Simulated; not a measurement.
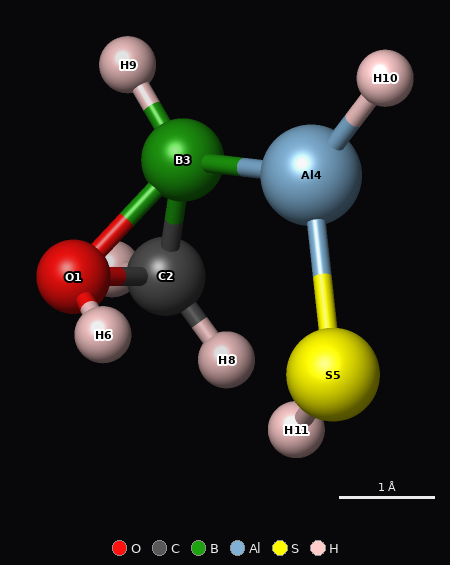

**Figure 1.** The structure as given in the input (ball-and-stick view, seen at a tilt; atoms are numbered from 1 in the order of the input). Sticks mark near contacts.

**CH₆AlBOS: one change and its effect**

System: CH₆AlBOS.
Method of run 1: RKS PBE0-D4/def2-TZVPP.

The geometry comes from this level: PBE0-D4/def2-TZVP. Text and figures count atoms from 1; the logs count them from 0 in places.

## The input, run 1
```yaml
crystal:
  periodic: [false, false, false]
  atoms:
    - {symbol: O, position_ang: [-0.897495, -0.823527, 0.847857]}
    - {symbol: C, position_ang: [-0.201529, 0.362687, 1.408724]}
    - {symbol: B, position_ang: [0.758757, -0.568470, 0.608704]}
    - {symbol: Al, position_ang: [1.054546, -0.190987, -1.447220]}
    - {symbol: S, position_ang: [-0.705720, 0.791863, -2.394897]}
    - {symbol: H, position_ang: [-1.363321, -0.566843, 0.038425]}
    - {symbol: H, position_ang: [-0.274322, 0.307239, 2.490390]}
    - {symbol: H, position_ang: [-0.613641, 1.288918, 1.014110]}
    - {symbol: H, position_ang: [1.348491, -1.400863, 1.233396]}
    - {symbol: H, position_ang: [2.159499, -0.571125, -2.521052]}
    - {symbol: H, position_ang: [-1.199866, 1.314008, -1.257836]}
basis:
  gaussian: {orbitals: def2-TZVPP}
hamiltonian: {xc: pbe0, dispersion: d4}
output: {orbitals: {seedname: orbitals}}
```

Hardware: 4 threads of Oxide Virtual Turin-like, 27 GiB of memory available, shared host.

## Output (run 1)
```
Functional definition: PBE0
  parameter a = 0.25
  parameter kappa = 0.804
  parameter beta = 0.06672455060314922
  exchange = (1 - a)*pbe_x(kappa = kappa, mu = beta*pi^2/3) + a*exact_x
  correlation = pbe_c(beta = beta)
1469 factors; their error is unknown
mean field evaluation 1: about -21275.7133 eV, gradient 4.7e1 eV
mean field evaluation 2: about -21272.5509 eV, gradient 6.2e1 eV
mean field evaluation 4: about -21280.9383 eV, gradient 4.4e0 eV
mean field evaluation 8: about -21280.9712 eV, gradient 4.2e-2 eV
mean field evaluation 16: about -21280.9880 eV, gradient 4.7e-5 eV
mean field -21280.98798741 eV, -782.0618837657 hartree, gradient 4.7e-5 eV, S^2 0.000000; 0 other end points of the search recorded, 0 dependent functions left out
reference -21280.98802190 eV, -782.0618850330 hartree; 27, 27 occupied and 234, 234 virtual orbitals, 1469 factors
Total energy: -21281.20127369 eV, -782.0697218918 hartree
```

Run 2 used a changed input.

## The two runs side by side

| quantity | run 1 | run 2 |
| --- | --- | --- |
| outcome | converged | converged |
| total energy (hartree) | −782.069722 | −781.683576 |
| HOMO (eV) | −7.06 | −7.03 |
| LUMO (eV) | −1.50 | −1.41 |
| basis functions | 261 | 108 |
| wall time (shared host) | 3 s | 1.1 s |

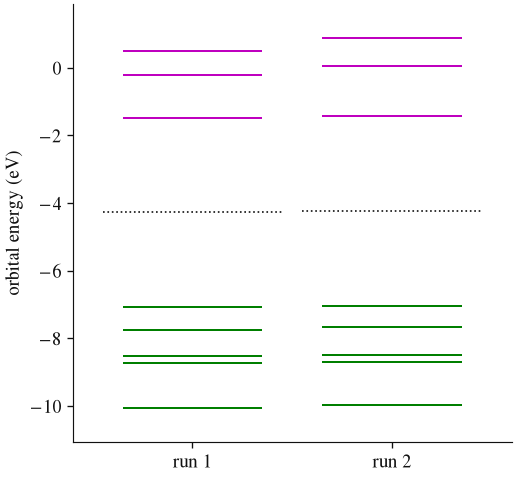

**Figure 2.** The five highest filled and three lowest empty orbital energies of the two runs; the dotted lines part filled from empty levels. The HOMO–LUMO gap is 5.56 eV in run 1 and 5.62 eV in run 2.

What was changed in the input?

The change (lines with − go, lines with + come):
```diff
-  gaussian: {orbitals: def2-TZVPP}
+  gaussian: {orbitals: def2-SVP}
```

The total energy of run 2 is 242.3 kcal/mol higher, which measures the change of settings and not a stability. The LUMO goes from −1.50 to −1.41 eV. The basis functions go from 261 to 108.

## Output (run 2)
```
Functional definition: PBE0
  parameter a = 0.25
  parameter kappa = 0.804
  parameter beta = 0.06672455060314922
  exchange = (1 - a)*pbe_x(kappa = kappa, mu = beta*pi^2/3) + a*exact_x
  correlation = pbe_c(beta = beta)
1237 factors; their error is unknown
mean field evaluation 1: about -21266.7152 eV, gradient 3.7e1 eV
mean field evaluation 2: about -21265.9154 eV, gradient 4.3e1 eV
mean field evaluation 4: about -21270.3111 eV, gradient 2.7e0 eV
mean field evaluation 8: about -21270.3246 eV, gradient 1.4e-2 eV
mean field evaluation 16: about -21270.4804 eV, gradient 4.4e-5 eV
mean field -21270.48042949 eV, -781.6757381344 hartree, gradient 4.4e-5 eV, S^2 0.000000; 0 other end points of the search recorded, 0 dependent functions left out
reference -21270.48045859 eV, -781.6757392037 hartree; 27, 27 occupied and 81, 81 virtual orbitals, 1237 factors
Total energy: -21270.69371038 eV, -781.6835760625 hartree
```
